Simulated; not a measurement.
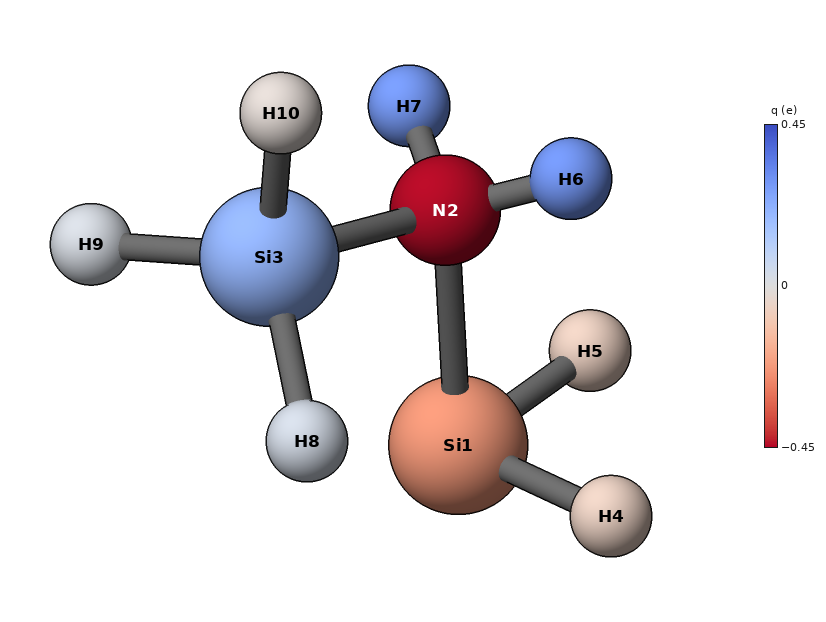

Atoms are coloured by their Mulliken charges. Computed geometry: PBE0-D4/def2-TZVP optimisation. No frequency run is at hand to confirm it as a minimum. Level of theory: RKS PBE0-D4/def2-TZVP.

Give the Mulliken charges atom by atom.

```tsv
atom	value (e)
Si1	−0.22
N2	−0.44
Si3	0.20
H4	−0.06
H5	−0.06
H6	0.28
H7	0.27
H8	0.03
H9	0.02
H10	−0.02
```

Mulliken values depend strongly on the basis set and can even reverse the polarity of a bond.

Cost: a run of the PBE0-D4/def2-TZVP calculation behind this (10 atoms in its input) needed 34 s (wall time) on 2 threads of Arm Neoverse V1. The host was shared, and the program was a development build.
